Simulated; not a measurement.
# A small benchmark: atomisation enthalpy at 298 K

6 molecules without hydrogen; the atomisation enthalpy at 298 K in kJ/mol, computed less measured. Shapes, held fixed at every level: PBE0-D4/def2-TZVP. Flexible molecules stand in one conformer, not always the lowest. Thermal terms are harmonic and unscaled (PBE0-D4/def2-TZVP); the spin-orbit lowering of the free atoms is taken from their spectra. Programs: an electronic-structure code. Measured values: Active Thermochemical Tables, CRC Handbook of Chemistry and Physics, NIST-JANAF tables.

Levels: A = B3LYP-D4/def2-TZVPP; B = wB97X-V/def2-TZVPP; C = CCSD(T)/def2-SVP; D = CCSD(T)/def2-TZVPP.

| molecule | from tabulated heats | A | B | C | D |
| --- | --- | --- | --- | --- | --- |
| N2 (nitrogen) | 945 | +5 | +8 | -86 | -50 |
| CS2 (carbon disulfide) | 1154 | +5 | -6 | -95 | -50 |
| S2F2 (SMILES FSSF) | 1049 | -28 | -11 | -266 | -106 |
| CBrF3 (bromofluoroform) | 1719 | -27 | +6 | -113 | -63 |
| SeF6 (SMILES F[Se](F)(F)(F)(F)F) | 1820 | -21 | +50 | -260 | -38 |
| C2Br2F4 (1,2-dibromotetrafluoroethane) | 2764 | -26 | +29 | -173 | -86 |

Task: Which level does best on this set, which worst, and which err to one side?

Result: 
```csv
level,kind,mean error,mean absolute error,worst case
B3LYP-D4/def2-TZVPP,global hybrid,-15.3,18.7,S2F2
wB97X-V/def2-TZVPP,range-separated hybrid,+12.7,18.3,SeF6
CCSD(T)/def2-SVP,coupled cluster or CI,-165.5,165.5,S2F2
CCSD(T)/def2-TZVPP,coupled cluster or CI,-65.5,65.5,S2F2
```

On this set wB97X-V/def2-TZVPP has the smallest mean absolute error and CCSD(T)/def2-SVP the largest. B3LYP-D4/def2-TZVPP is too low in 4 of 6; wB97X-V/def2-TZVPP is too high in 4 of 6; CCSD(T)/def2-SVP is too low in 6 of 6; CCSD(T)/def2-TZVPP is too low in 6 of 6. The heats of SeF6 come from older tables and can be uncertain by 10 kJ/mol or more. The molecules' own spin-orbit binding is left out, so errors for heavy halides read too negative. Heats of the atoms come from ATcT where it has them. The levels differ in basis as well as in method. The tabulated values of S2F2, C2Br2F4 are in doubt (older tables, estimates, or at odds with other calculations) and kept here. Over the 4 molecules whose values aren't doubted the mean absolute errors are A 14.5; B 17.5; C 138.5; D 50.2. The smallest two are near a tie. Correlated wave functions converge slowly with the basis. Relativity is left out for Br, Se. Outer-core shells of Br, Se are correlated, in sets that cover them unevenly. The set is small.

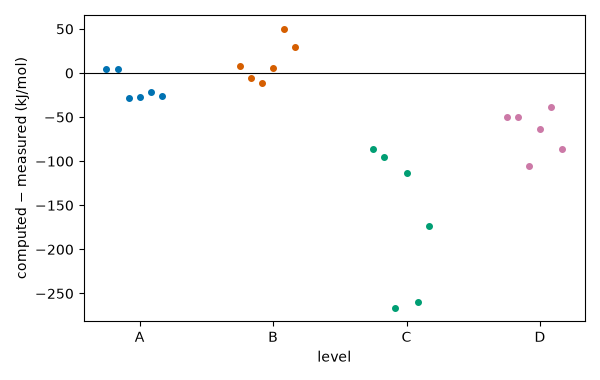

Errors of each level, one point a molecule.

Timing: 30 timed runs behind this (inputs of 2 to 8 atoms) took 0.25 to 42 s of wall time each (median 3.5 s), on 2 to 4 threads of various AMD EPYC and Arm Neoverse processors (where recorded), plus one NVIDIA H100 GPU for 8 of the runs. Of these: CCSD(T)/def2-SVP single point (6 runs), 0.25 to 5.5 s each on 2 to 4 threads, plus one NVIDIA H100 GPU for 2 of the runs; PBE0-D4/def2-TZVP vibrational analysis (6 runs), 2.1 to 42 s each on 2 to 4 threads, plus one NVIDIA H100 GPU for 2 of the runs. Launch command of the longest: `dft run in.yaml --threads 2 --pin off --events-out ev --progress --plain --max-ram 20480MiB --backend cuda --devices 0, --max-vram 18GiB`. Each time covers all that its run computed. Some hosts and some GPUs were shared with other jobs. The program was a development build.
